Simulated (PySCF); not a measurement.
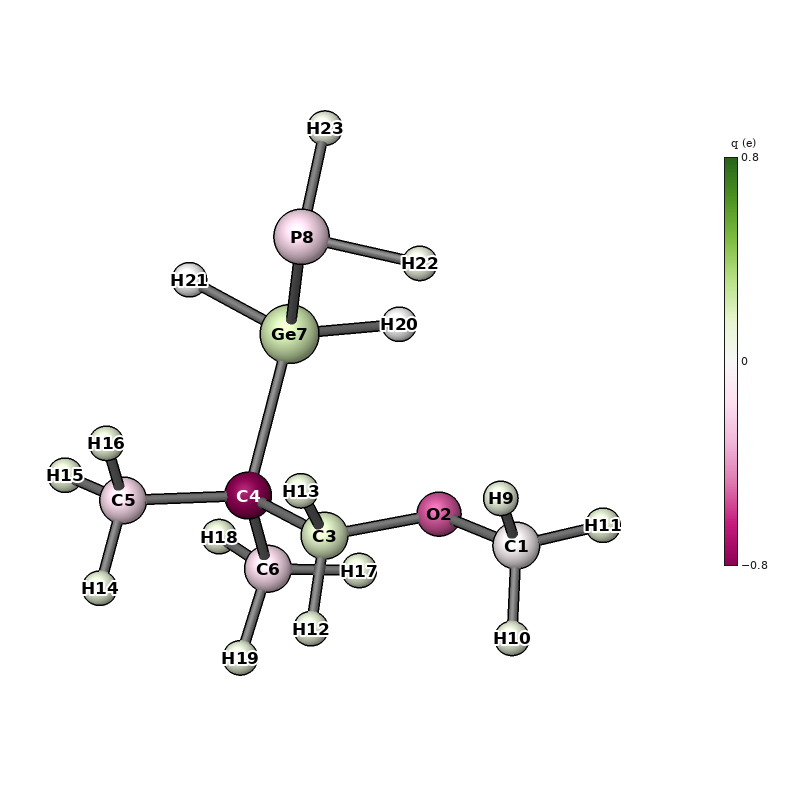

Atoms are coloured by their Mulliken charges. The computed structure is the end point of a PBE0-D3(BJ)/def2-SVP optimisation. No frequency run is at hand to confirm it as a minimum. Properties computed with PBE0/pcSseg-1 in methanol (IEF-PCM) (PySCF 2.14.0).

Give the Mulliken charges atom by atom.

```json
{"atom": "C1", "value (e)": "−0.04"}
{"atom": "O2", "value (e)": "−0.54"}
{"atom": "C3", "value (e)": "0.18"}
{"atom": "C4", "value (e)": "−0.80"}
{"atom": "C5", "value (e)": "−0.16"}
{"atom": "C6", "value (e)": "−0.16"}
{"atom": "Ge7", "value (e)": "0.22"}
{"atom": "P8", "value (e)": "−0.18"}
{"atom": "H9", "value (e)": "0.10"}
{"atom": "H10", "value (e)": "0.10"}
{"atom": "H11", "value (e)": "0.13"}
{"atom": "H12", "value (e)": "0.12"}
{"atom": "H13", "value (e)": "0.12"}
{"atom": "H14", "value (e)": "0.12"}
{"atom": "H15", "value (e)": "0.13"}
{"atom": "H16", "value (e)": "0.13"}
{"atom": "H17", "value (e)": "0.12"}
{"atom": "H18", "value (e)": "0.13"}
{"atom": "H19", "value (e)": "0.12"}
{"atom": "H20", "value (e)": "0.00"}
{"atom": "H21", "value (e)": "0.00"}
{"atom": "H22", "value (e)": "0.08"}
{"atom": "H23", "value (e)": "0.08"}
```

Mulliken values depend strongly on the basis set and can even reverse the polarity of a bond.

Timing: the PBE0/pcSseg-1 NMR shielding run behind this (23 atoms in its input) took 95 s of wall time on one thread of Arm Neoverse N1, with a peak memory of 1.3 GiB. The host was shared with other jobs.
